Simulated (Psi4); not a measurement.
**Single-point calculation of SiH₂OF**

- system: SiH₂OF, multiplicity 2
- method: r2SCAN/def2-SVP, UKS, dispersion D4 (Psi4 1.11)

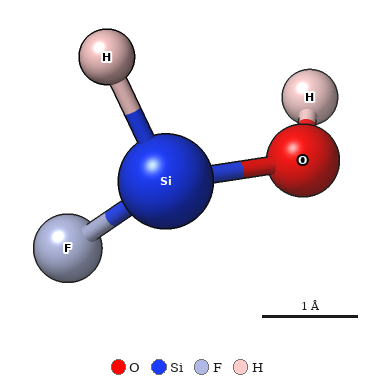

Fig. 1: The input geometry (ball-and-stick view, seen at a tilt). Bond lengths as drawn: F–Si 1.60 Å, H–O 0.96 Å, H–Si 1.49 Å and O–Si 1.64 Å.

Input (job.inp):
```
memory 1600 MB

molecule m {
  0 2
  O
  Si 1 R2
  F 2 R3 1 A3
  H 1 R4 2 A4 3 D4
  H 2 R5 3 A5 1 D5

  R2 = 1.636065
  R3 = 1.60331
  A3 = 110.15924
  R4 = 0.958823
  A4 = 118.86173
  D4 = 71.48264
  R5 = 1.48798
  A5 = 105.01799
  D5 = 119.06696
  symmetry c1
}

set {
  basis     def2-SVP
  reference uks
}

e, wfn = energy('r2scan-d4', return_wfn=True)
```

Launch command:
```bash
psi4 -i job.inp -o job.out -n 1
```

Output:
```
Psi4 1.11 release

   => Loading Basis Set <=

    Name: DEF2-SVP
    Role: ORBITAL
    Keyword: BASIS

   => R2SCAN-D4(BJ,EEQ)ATM: Empirical Dispersion <=

        a1 =       0.515592
        a2 =       5.773429
       alp =      16.000000
        s6 =       1.000000
        s8 =       0.601875
        s9 =       1.000000
        ga =       3.000000
        gc =       2.000000
        wf =       6.000000

         ---------------------------------------------------------
                                   SCF
                              UKS Reference
                        1 Threads,   1525 MiB Core
         ---------------------------------------------------------

  ==> Geometry <==

    Molecular point group: c1
    Full point group: C1

    Geometry (in Angstrom), charge = 0, multiplicity = 2:

       Center              X                  Y                   Z               Mass
    ------------   -----------------  -----------------  -----------------  -----------------
         O            0.031829388198     0.434798491256    -1.370471674025    15.994914619570
         SI           0.031829388198     0.434798491256     0.265593325975    27.976926534650
         F            0.031829388198    -1.070290219485     0.818142806926    18.998403162730
         H           -0.764420780765     0.168108619705    -1.833293158149     1.007825032230
         H           -1.224321597324     1.037373344359     0.788156937777     1.007825032230

  Running in c1 symmetry.

  Rotational constants: A =      0.93513  B =      0.25485  C =      0.21067 [cm^-1]
  Rotational constants: A =  28034.45362  B =   7640.15888  C =   6315.65009 [MHz]
  Nuclear repulsion =  110.176024821722677

  Charge       = 0
  Multiplicity = 2
  Electrons    = 33
  Nalpha       = 17
  Nbeta        = 16

  ==> Algorithm <==

  SCF Algorithm Type is DF.
  DIIS enabled.
  MOM disabled.
  Fractional occupation disabled.
  Guess Type is SAD.
  Energy threshold   = 1.00e-06
  Density threshold  = 1.00e-06
  Integral threshold = 1.00e-12

  ==> Primary Basis <==

  Basis Set: DEF2-SVP
    Blend: DEF2-SVP
    Number of shells: 26
    Number of basis functions: 56
    Number of Cartesian functions: 59
    Spherical Harmonics?: true
    Max angular momentum: 2

  ==> DFT Potential <==

   => LibXC <=

    Version 7.1.2

   => Composite Functional: R2SCAN-D4BJEEQATM <=

    r2SCAN Meta-GGA XC Functional  (0.1021/acs.jpclett.0c02405)

    Deriv               =              1
    GGA                 =           TRUE
    Meta                =           TRUE

    Exchange Hybrid     =          FALSE
    MP2 Hybrid          =          FALSE

   => Exchange Functionals <=

    1.0000   XC_MGGA_X_R2SCAN

   => Correlation Functionals <=

    1.0000   XC_MGGA_C_R2SCAN

   => LibXC Density Thresholds  <==

    XC_MGGA_C_R2SCAN:  1.00E-15
    XC_MGGA_X_R2SCAN:  1.00E-11

   => Molecular Quadrature <=

    Radial Scheme          =       TREUTLER
    Pruning Scheme         =           NONE
    Nuclear Scheme         =       TREUTLER

    Blocking Scheme        =         OCTREE
    BS radius alpha        =              1
    Pruning alpha          =              1
    Radial Points          =             75
    Spherical Points       =            302
    Total Points           =         108966
    Total Blocks           =            868
    Max Points             =            256
    Max Functions          =             55
    Weights Tolerance      =       1.00E-15

   => Loading Basis Set <=

    Name: (DEF2-SVP AUX)
    Role: JKFIT
    Keyword: DF_BASIS_SCF

  ==> Integral Setup <==

  DFHelper Memory: AOs need 0.009 GiB; user supplied 0.743 GiB.
  SCF_SUBTYPE=INCORE selected. In-core MEM_DF algorithm will be used.
  Using in-core AOs.

  ==> MemDFJK: Density-Fitted J/K Matrices <==

    J tasked:                   Yes
    K tasked:                    No
    wK tasked:                   No
    Memory [MiB]:               760
    Algorithm:                 Core
    Schwarz Cutoff:           1E-12
    Mask sparsity (%):       0.3827
    Fitting Condition:        1E-10

   => Auxiliary Basis Set <=

  Basis Set: (DEF2-SVP AUX)
    Blend: DEF2-UNIVERSAL-JKFIT
    Number of shells: 100
    Number of basis functions: 318
    Number of Cartesian functions: 381
    Spherical Harmonics?: true
    Max angular momentum: 4

  Cached 100.0% of DFT collocation blocks in 0.375 [GiB].

  Minimum eigenvalue in the overlap matrix is 2.7510947593E-02.
  Reciprocal condition number of the overlap matrix is 6.8630528273E-03.
    Using symmetric orthogonalization.

  ==> Pre-Iterations <==

  SCF Guess: Superposition of Atomic Densities via on-the-fly atomic UHF (no occupation information).

   -------------------------
    Irrep   Nso     Nmo
   -------------------------
     A         56      56
   -------------------------
    Total      56      56
   -------------------------

  ==> Iterations <==

                           Total Energy        Delta E     RMS |[F,P]|

   @DF-UKS iter SAD:  -465.05378261001545   -4.65054e+02   0.00000e+00
   @DF-UKS iter   1:  -465.27758952617256   -2.23807e-01   1.28242e-02 DIIS/ADIIS
   @DF-UKS iter   2:  -464.73809491966438    5.39495e-01   2.38145e-02 DIIS/ADIIS
   @DF-UKS iter   3:  -465.45902232882133   -7.20927e-01   2.12556e-03 DIIS/ADIIS
   @DF-UKS iter   4:  -465.46313023567029   -4.10791e-03   1.47804e-03 DIIS/ADIIS
   @DF-UKS iter   5:  -465.46531840569037   -2.18817e-03   3.35030e-04 DIIS/ADIIS
   @DF-UKS iter   6:  -465.46546843583667   -1.50030e-04   4.12272e-05 DIIS
   @DF-UKS iter   7:  -465.46547115929724   -2.72346e-06   8.84907e-06 DIIS
   @DF-UKS iter   8:  -465.46547138283012   -2.23533e-07   2.13271e-06 DIIS
   @DF-UKS iter   9:  -465.46547139290226   -1.00721e-08   3.87834e-07 DIIS
  Energy and wave function converged.

  ==> Post-Iterations <==

   Electrons on quadrature grid:
      Nalpha   =   16.9999810848 ; deviation = -1.892e-05
      Nbeta    =   15.9999835639 ; deviation = -1.644e-05
      Ntotal   =   32.9999646487 ; deviation = -3.535e-05

   @Spin Contamination Metric:   2.051951710E-03
   @S^2 Expected:                7.500000000E-01
   @S^2 Observed:                7.520519517E-01
   @S   Expected:                5.000000000E-01
   @S   Observed:                5.000000000E-01

    Orbital Energies [Eh]
    ---------------------

    Alpha Occupied:

       1A    -65.878746     2A    -24.482447     3A    -18.975783
       4A     -5.263212     5A     -3.610388     6A     -3.609026
       7A     -3.606754     8A     -1.122739     9A     -0.968586
      10A     -0.542992    11A     -0.470588    12A     -0.417006
      13A     -0.400136    14A     -0.372586    15A     -0.327430
      16A     -0.306575    17A     -0.205394

    Alpha Virtual:

      18A      0.020432    19A      0.032122    20A      0.093040
      21A      0.117502    22A      0.189844    23A      0.336427
      24A      0.405022    25A      0.425200    26A      0.444072
      27A      0.457336    28A      0.496219    29A      0.567116
      30A      0.651996    31A      0.827936    32A      0.832744
      33A      0.979153    34A      1.013869    35A      1.118345
      36A      1.166059    37A      1.240537    38A      1.259384
      39A      1.277370    40A      1.468695    41A      1.516005
      42A      1.611192    43A      1.686949    44A      1.726957
      45A      2.105509    46A      2.248292    47A      2.684025
      48A      2.858910    49A      2.958389    50A      3.047971
      51A      3.066923    52A      3.145878    53A      3.160012
      54A      3.185154    55A      3.550401    56A      3.722653

    Beta Occupied:

       1A    -65.875438     2A    -24.479418     3A    -18.974564
       4A     -5.260162     5A     -3.606432     6A     -3.603827
       7A     -3.601952     8A     -1.117863     9A     -0.966802
      10A     -0.531346    11A     -0.464125    12A     -0.408147
      13A     -0.391979    14A     -0.365433    15A     -0.321519
      16A     -0.302238

    Beta Virtual:

      17A     -0.101523    18A      0.040773    19A      0.060508
      20A      0.120134    21A      0.135151    22A      0.219051
      23A      0.374409    24A      0.432179    25A      0.453520
      26A      0.466092    27A      0.480955    28A      0.536846
      29A      0.609874    30A      0.669380    31A      0.841906
      32A      0.855345    33A      0.982808    34A      1.019524
      35A      1.125164    36A      1.175001    37A      1.244297
      38A      1.268798    39A      1.286030    40A      1.478261
      41A      1.535322    42A      1.630431    43A      1.697867
      44A      1.738389    45A      2.129360    46A      2.260225
      47A      2.686909    48A      2.863748    49A      2.964668
      50A      3.054641    51A      3.074023    52A      3.157055
      53A      3.166972    54A      3.191554    55A      3.560041
      56A      3.734911

    Final Occupation by Irrep:
              A
    DOCC [    16 ]
    SOCC [     1 ]
    NA   [    17 ]
    NB   [    16 ]

  @DF-UKS Final Energy:  -465.46547139290226

   => Energetics <=

    Nuclear Repulsion Energy =            110.1760248217226774
    One-Electron Energy =                -864.3646730635689437
    Two-Electron Energy =                 329.4221395304767839
    DFT Exchange-Correlation Energy =     -40.6984305492343097
    Empirical Dispersion Energy =          -0.0005321322984185
    VV10 Nonlocal Energy =                  0.0000000000000000
    Total Energy =                       -465.4654713929022591

  UHF NO Occupations:
  HONO-2 :   15  A 1.9998800
  HONO-1 :   16  A 1.9992755
  HONO-0 :   17  A 1.0000000
  LUNO+0 :   18  A 0.0007245
  LUNO+1 :   19  A 0.0001200
  LUNO+2 :   20  A 0.0000976
  LUNO+3 :   21  A 0.0000516

Computation Completed

Properties will be evaluated at   0.000000,   0.000000,   0.000000 [a0]

Properties computed using the SCF density matrix

 Multipole Moments:

 ------------------------------------------------------------------------------------
     Multipole            Electronic (a.u.)      Nuclear  (a.u.)        Total (a.u.)
 ------------------------------------------------------------------------------------

 L = 1.  Multiply by 2.5417464519 to convert [e a0] to [Debye]
 Dipole X            :          1.4038299           -1.8935648           -0.4897349
 Dipole Y            :         -1.8959031            2.1513338            0.2554307
 Dipole Z            :          1.4734290           -1.7523766           -0.2789477
 Magnitude           :                                                    0.6187866

 ------------------------------------------------------------------------------------

	total time  =         21 seconds =       0.35 minutes

    Psi4 run time: 0:00:21.56
```

Results in brief:

| quantity | value |
| --- | --- |
| outcome | converged |
| total energy | −465.465471 hartree |
| dispersion energy | −0.000532 hartree |
| basis functions | 56 |
| ⟨S²⟩ | 0.752 |
| dipole moment | 1.57 D |
| hardware | 1 thread of Intel Xeon @ 2.50GHz (Skylake/Cascade Lake), 189 GiB of memory available, shared host |
| wall time | 25 s |
| peak memory | 0.6 GiB |
